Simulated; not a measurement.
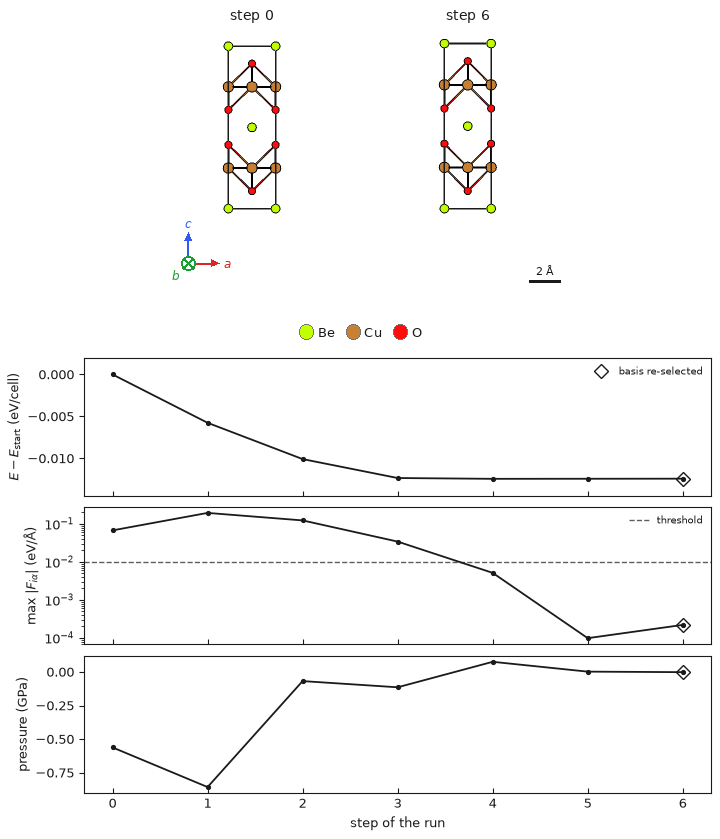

First and last geometry of a relaxation of a crystal of BeCu$_{2}$O$_{2}$ (built on the BaCu2S2-139 type type), with the history of the run. Style: ball-and-stick. Shown: the conventional cell (2 times the calculation's cell), along the b axis. Lengths and directions refer to the drawn axes.

Method: DFT, r2SCAN+rVV10, plane waves, PAW.

The input:
```yaml
crystal:
  lattice:
    - [-1.5508700475, 1.5508700475, 5.3378310865]
    - [1.5508700475, -1.5508700475, 5.3378310865]
    - [1.5508700475, 1.5508700475, -5.3378310865]
  atoms:
    - { symbol: Be, position: [0.0, 0.0, 0.0] }
    - { symbol: Cu, position: [0.75, 0.25, 0.5] }
    - { symbol: Cu, position: [0.25, 0.75, 0.5] }
    - { symbol: O, position: [0.6076531753, 0.6076531753, 0.0] }
    - { symbol: O, position: [0.3923468247, 0.3923468247, 0.0] }
kpoints:
  mp_grid: { grid: [10, 10, 10] }
hamiltonian:
  xc: r2scan
  dispersion: rvv10
scf:
  occupations: { method: fermi_dirac, width: 0.03 }
relax:
  f_tol: 0.01
  cell: {}
  max_steps: 120
```

Launched with:
```bash
dft run input.yaml --threads 2 --pin off --max-ram 2211MiB --backend cpu --events-out ev --progress --plain --runs-dir out
```

> Read the history and describe the run.

It converged. The largest moves relative to the cell, 0.009 Å, are those of O4 and O5. O5 goes along +c. Cu and Be stay in place. The volume changes by −0.4 %, with a = b 3.102 → 3.070 Å (−1.0 %), c 10.676 → 10.849 Å (+1.6 %). Among the contacts that change: Cu2–Cu3 2.193 → 2.171 Å, Cu2–O4 2.171 → 2.184 Å. The space group stays I4/mmm (No. 139). After 5 accepted moves (6 points after the start) the energy has fallen by 12.4 meV per cell of the calculation. The largest force component goes from 0.068 to 0.00022 eV/Å. Pressure: −0.56 GPa at the start and 0.00 GPa at the end. The SCF was repeated once at an unchanged geometry on a basis and grid sized afresh for the cell, which shifted the energy by less than 0.05 meV per cell of the calculation at most. Cost: 72 s on 2 threads of Arm Neoverse V2, on a shared host, peak memory 0.63 GiB.
